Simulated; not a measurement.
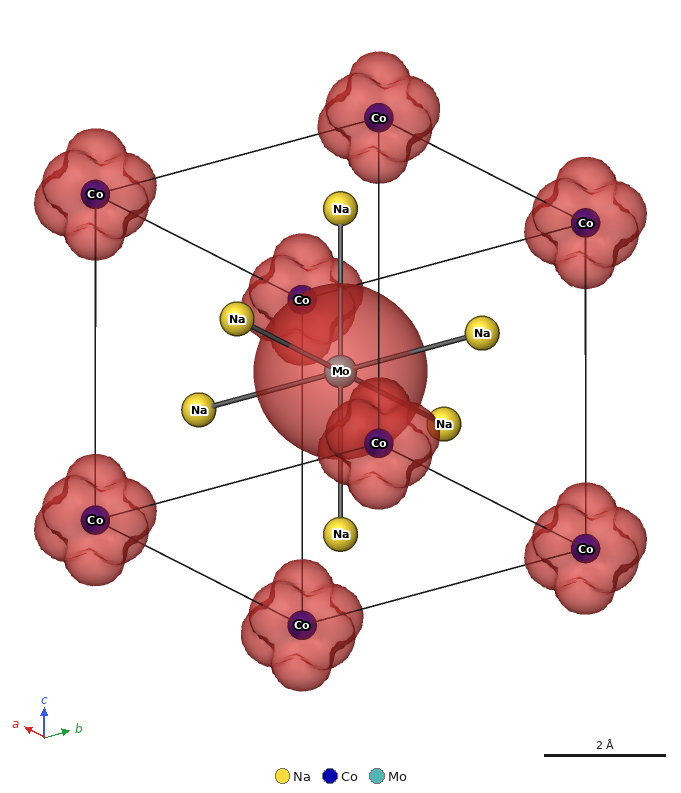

Na$_{3}$CoMo. Isosurface of the spin density (up minus down) at +0.08 e/Å³ (red), seen at an oblique angle. Sticks mark near contacts.

Space group Pm-3m; started from the cubic perovskite_221 prototype, which need not be the ambient phase; spin-polarised.

Method: DFT PBE, scalar-relativistic, plane waves, PAW.

The density is the valence pseudo-density of a PAW calculation; it isn't the true density close to the nuclei.

```
Na Co Mo
1.0
     5.84495    0.00000    0.00000
     0.00000    5.84495    0.00000
     0.00000    0.00000    5.84495
Na Co Mo
3 1 1
Cartesian
  0.0000 2.9225 2.9225
  2.9225 0.0000 2.9225
  2.9225 2.9225 0.0000
  0.0000 0.0000 0.0000
  2.9225 2.9225 2.9225
```

Where is the spin, and how is it ordered?

The largest spin moments sit on Co: +2.2 μB; Mo: +3.6 μB in one cell of 5 atoms: parallel main moments (a ferromagnetic arrangement) in this solution. The cell of the calculation (5 atoms) carries 7.0 μB of net spin moment.

Cost: the PBE cell relaxation behind this (5 atoms in its input) took 2 min of wall time on one thread of Arm Neoverse V1, with a peak memory of 0.68 GiB. The host was shared, and the program was a development build.
